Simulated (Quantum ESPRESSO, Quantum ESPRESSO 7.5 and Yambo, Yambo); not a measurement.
**Excitons of P (puckered monolayer): kernels and approximations**

Wanted: excitons and ε₂ of P (puckered monolayer), with cost.

Calculated with Quantum ESPRESSO 7.5 and Yambo 5.3.0; PBE and many-body steps on it, plane waves.

**1. The starting structure**

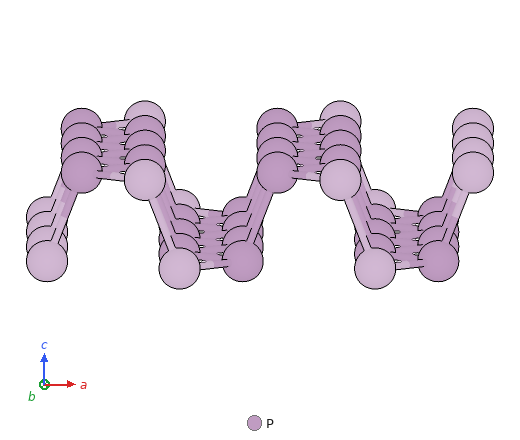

The cell as given, nearly edge on (phosphorus pink). 2×3×1 cells are drawn. Some periodic images of atoms are drawn too.

The cell holds 4 atoms: 4 P. Its edges and angles: a = 4.627 Å, b = 3.304 Å, c = 14.000 Å, α = 90.0°, β = 90.0°, γ = 90.0°. Vacuum lies along c.

The structure was relaxed with PBE. The runs that relaxed it are not among those shown.

**2. Empty states on the mesh, 4×6×1 mesh, 70 bands**

This step: Quantum ESPRESSO 7.5; DFT, PBE, plane waves, norm-conserving pseudopotentials.

The sums over transitions need many empty states on a uniform mesh; this step solves for them.

pw.in reads:

```
&control
  calculation = 'nscf'
  prefix = 'x'
  outdir = 'o'
  pseudo_dir = 'pseudo'
/
&system
  ibrav = 0
  nat = 4
  ntyp = 1
  ecutwfc = 36.0
  nbnd = 70
  force_symmorphic = .true.
/
&electrons
  conv_thr = 1e-9
  electron_maxstep = 80
  diago_full_acc = .true.
  diago_thr_init = 5e-6
/
ATOMIC_SPECIES
  P 30.974 P.upf
CELL_PARAMETERS angstrom
  4.6271599390 0.0000000000 0.0000000000
  0.0000000000 3.3043513630 0.0000000000
  0.0000000000 0.0000000000 14.0000000000
ATOMIC_POSITIONS crystal
  P 0.0887696182 0.0000000000 0.5752654040
  P 0.4112303818 0.5000000000 0.5752654040
  P 0.5887696182 0.5000000000 0.4247346300
  P 0.9112303818 0.0000000000 0.4247346300
K_POINTS automatic
  4 6 1 0 0 0
```

Started as:

```
$ OMP_NUM_THREADS=1 mpirun -n 8 pw.x -nk 4 -in pw.in > pw.out
```

The log of the run:

```text
Program PWSCF v.7.5 starts

     This program is part of the open-source Quantum ESPRESSO suite
     for quantum simulation of materials; please cite
         "P. Giannozzi et al., J. Phys.:Condens. Matter 21 395502 (2009);
         "P. Giannozzi et al., J. Phys.:Condens. Matter 29 465901 (2017);
         "P. Giannozzi et al., J. Chem. Phys. 152 154105 (2020);
     in publications or presentations arising from this work. More details at

     Atomic positions and unit cell read from directory:
     o/x.save/

     Message from routine setup:
[...]
k = 0.0000 0.4668 0.0000 (  5286 PWs)   bands (ev):

[...]
17.0496  17.2898  17.4847  17.6943  17.8004  17.8082  18.3250  18.3296
    18.4329  18.6059  19.1036  19.1300  19.7536  20.2576  20.7806  21.0444
    21.1171  21.3265  21.4919  21.6530  22.1546  22.1839

          k = 0.0000-0.7002 0.0000 (  5320 PWs)   bands (ev):

     [... further k-points ...]

     highest occupied, lowest unoccupied level (ev):    -0.7381    0.1695

     XML data file, pseudopotentials, collected wavefunctions

=------------------------------------------------------------------------------=
   JOB DONE.
=------------------------------------------------------------------------------=
```

Elapsed: 4.5 s, on 8 MPI ranks of Intel Xeon 6975P-C (Granite Rapids), shared host; peak memory 0.55 GiB.

This step gave:

```yaml
gap: 0.9076 eV
k_of_the_valence_top: 0, 0, 0
k_of_the_conduction_bottom: 0, 0, 0
least_direct_gap: 0.9076 eV
k_points_computed: 12
lowest_point_of_the_top_converged_band_above_the_valence_top: 22.67 eV
```

On this mesh the gap is 0.908 eV.

The density comes from a self-consistent run that is not shown.

**3. Conversion and set-up**

This step: Yambo 5.3.0; conversion and set-up on PBE, plane waves, norm-conserving pseudopotentials.

The states are converted to the many-body program's format and the q mesh is built.

Started as:

```
$ (cd o/x.save; p2y > p2y.log; mv SAVE ../..); yambo > setup.log
```

The log of the run:

```text
 Yambo, version 5.3.0

 [02] CORE Variables Setup
 =========================

  [02.01] Unit cells
  ==================

  Cell kind             :  Unknown
  Atoms in the cell     :  P
  number of P  atoms    :   4

  List of atomic masses
  Mass of P     :  30.97400

  List of atomic coordinates    : [cc]
  P1       :   0.77621   0.00000  15.21932  order 1
  P2       :   3.59583   3.12216  15.21932  order 2
  P3       :   5.14824   3.12216  11.23685  order 3
  P4       :   7.96786   0.00000  11.23685  order 4

  Alat factors          :   8.74407   6.24432  26.45617 [a.u.]
[...]
K/Q-points units:
 rlu = crystal or reduced units; cc = cartesian coordinates; iku = interal k-units

 Q [ 1]         [rlu]:  0.000000  0.000000  0.000000
 Q [ 2]         [rlu]:  0.000000  0.166667  0.000000
 Q [ 3]         [rlu]:  0.000000  0.333333  0.000000
[...]
Q [ 8]         [rlu]:  0.250000 -0.500000  0.000000
 Q [ 9]         [rlu]: -0.500000  0.000000  0.000000
 Q [10]         [rlu]: -0.500000  0.166667  0.000000
 Q [11]         [rlu]: -0.500000  0.333333  0.000000
 Q [12]         [rlu]: -0.500000 -0.500000  0.000000

  [03.01] X indexes
  =================

   [03.01.01] Sigma indexes
   ========================

 [06] Game Over & Game summary
```

**4. Screening and self-energy, 4×6×1 mesh, 70 bands, screening to 88.4 eV**

G0W0 replaces the xc potential by the self-energy, built once from these orbitals. Only a window of levels is corrected, while the sums run over the empty bands that the input names.

This step: G0W0 on PBE, plane waves, norm-conserving pseudopotentials.

gw1.in reads:

```
HF_and_locXC
gw0
dyson
ppa
em1d
rim_cut
rim_w
RandQpts= 3000000
RandGvec= 100 RL
CUTGeo= "slab z"
RandGvecW= 9 RL
EXXRLvcs= 36 Ry
VXCRLvcs= 144 Ry
Chimod= "HARTREE"
% BndsRnXp
 1 | 70 |
%
NGsBlkXp= 6.5 Ry
% LongDrXp
 1 | 1 | 0 |
%
% GbndRnge
 1 | 70 |
%
DysSolver= "n"
ExtendOut
PPAPntXp= 27.21138 eV
% QPkrange
 1 | 1 | 9 | 12 |
%
```

Started as:

```
$ OMP_NUM_THREADS=2 mpirun -n 4 yambo -F gw1.in -J gw1 -C gw1 > gw1.log
```

The log of the run:

```text
 Yambo, version 5.3.0

 [02] CORE Variables Setup
 =========================

  [... cell, symmetries and grids as in the set-up ...]

  [02.05] Energies & Occupations
  ==============================

  [X] === General ===
  [X] Electronic Temperature                        :  0.000000  0.000000 [eV K]
  [X] Bosonic    Temperature                        :  0.000000  0.000000 [eV K]
  [X] Finite Temperature mode                       : no
  [X] El. density                                   :  0.93433E+23 [cm-3]
[...]
Sc bands terminator                              : no
  Sx RL components                                 :   5277

  QP @ state[ 1 ] K range                          :  1  1
  QP @ state[ 1 ] b range                          :   9  12
  GF energies kind                                 : Perdew, Burke & Ernzerhof(X)+Perdew, Burke & Ernzerhof(C)
  GF WF`s kind                                     : Perdew, Burke & Ernzerhof(X)+Perdew, Burke & Ernzerhof(C)
  Xs energies kind                                 : Perdew, Burke & Ernzerhof(X)+Perdew, Burke & Ernzerhof(C)
  Xs WF`s kind                                     : Perdew, Burke & Ernzerhof(X)+Perdew, Burke & Ernzerhof(C)

 [14] Game Over & Game summary
```

Numbers from this step:

```yaml
g0w0_gap_on_the_points_computed: 1.954 eV
starting_gap_on_the_mesh: 0.9076 eV
k_of_the_valence_top: 0, 0, 0
k_of_the_conduction_bottom: 0, 0, 0
least_direct_g0w0_gap_on_the_computed_points: 1.954 eV
```

The gap on the mesh goes from 0.91 eV to 1.95 eV, a correction of +1.05 eV.

The gap opens by 1.046 eV; the next steps shift the empty bands rigidly by 1.046 eV.

**5. Empty states on the mesh, 4×6×1 mesh, 35 bands**

This step: Quantum ESPRESSO 7.5; DFT, PBE, plane waves, norm-conserving pseudopotentials.

pw.in: that of step 2 with these lines changed.

```diff
@@ -11,3 +11,3 @@
   ecutwfc = 36.0
-  nbnd = 70
+  nbnd = 35
   force_symmorphic = .true.
```

Started as:

```
$ OMP_NUM_THREADS=1 mpirun -n 8 pw.x -nk 4 -in pw.in > pw.out
```

The log of the run:

```text
[banner, memory and clock lines left out]
Program PWSCF v.7.5 starts

     Atomic positions and unit cell read from directory:
     o/x.save/

     Message from routine setup:
     using ibrav=0 with symmetry is DISCOURAGED, use correct ibrav instead

     bravais-lattice index     =            0
     lattice parameter (alat)  =       8.7441  a.u.
     unit-cell volume          =    1444.5260 (a.u.)^3
     number of atoms/cell      =            4
     number of atomic types    =            1
     number of electrons       =        20.00
[...]
11.7131  11.9175  12.6474

          k = 0.0000 0.2334 0.0000 (  5280 PWs)   bands (ev):

[...]
12.0353  12.3198  12.5147

          k = 0.0000 0.4668 0.0000 (  5286 PWs)   bands (ev):

[...]
5.1661   5.3175   5.9348   6.9612   7.5496   7.7852   8.3410   9.2064
     9.6571   9.7659   9.9327  10.0174  10.9830  11.6394  11.7994  12.0857
    12.2407  12.3805  13.0704

          k = 0.0000-0.7002 0.0000 (  5320 PWs)   bands (ev):

     [... further k-points ...]

     highest occupied, lowest unoccupied level (ev):    -0.7381    0.1695

     XML data file, pseudopotentials, collected wavefunctions
```

Run time: 2.7 s. Hardware: 8 MPI ranks; peak memory 0.48 GiB; 19 s of CPU time.

Numbers from this step:

```yaml
gap: 0.9076 eV
k_of_the_valence_top: 0, 0, 0
k_of_the_conduction_bottom: 0, 0, 0
least_direct_gap: 0.9076 eV
k_points_computed: 12
lowest_point_of_the_top_converged_band_above_the_valence_top: 12.72 eV
```

On this mesh the gap is 0.908 eV.

**6. Conversion and set-up**

This step: Yambo 5.3.0; conversion and set-up on PBE, plane waves, norm-conserving pseudopotentials.

Started as:

```
$ (cd o/x.save; p2y > p2y.log; mv SAVE ../..); yambo > setup.log
```

The log of the run:

```text
 Yambo, version 5.3.0

 [02] CORE Variables Setup
 =========================

  [02.01] Unit cells
  ==================

  Cell kind             :  Unknown
  Atoms in the cell     :  P
  number of P  atoms    :   4

  List of atomic masses
  Mass of P     :  30.97400

  List of atomic coordinates    : [cc]
  P1       :   0.77621   0.00000  15.21932  order 1
  P2       :   3.59583   3.12216  15.21932  order 2
  P3       :   5.14824   3.12216  11.23685  order 3
  P4       :   7.96786   0.00000  11.23685  order 4

  Alat factors          :   8.74407   6.24432  26.45617 [a.u.]
[...]
K/Q-points units:
 rlu = crystal or reduced units; cc = cartesian coordinates; iku = interal k-units

 Q [ 1]         [rlu]:  0.000000  0.000000  0.000000
 Q [ 2]         [rlu]:  0.000000  0.166667  0.000000
 Q [ 3]         [rlu]:  0.000000  0.333333  0.000000
[...]
Q [ 8]         [rlu]:  0.250000 -0.500000  0.000000
 Q [ 9]         [rlu]: -0.500000  0.000000  0.000000
 Q [10]         [rlu]: -0.500000  0.166667  0.000000
 Q [11]         [rlu]: -0.500000  0.333333  0.000000
 Q [12]         [rlu]: -0.500000 -0.500000  0.000000

  [03.01] X indexes
  =================

   [03.01.01] Sigma indexes
   ========================

 [06] Game Over & Game summary
```

(Part 1 of 5 ends here.)

[Paths, hosts, dates, memory and timing lines, banners, echoed tables and standing remarks are left out of the program output.]

[Logs are printed without paths, hosts, clocks, repeated set-up lines and the standing remarks that a program may print on its own settings, such as how far it seeks lower states.]

[Runs of the session that timed out or met a known fault of the program may be left out.]

[Hosts, paths, dates, database ids (printed as entryN), source tags and the programs' standing remarks are cut or masked in the printed files.]
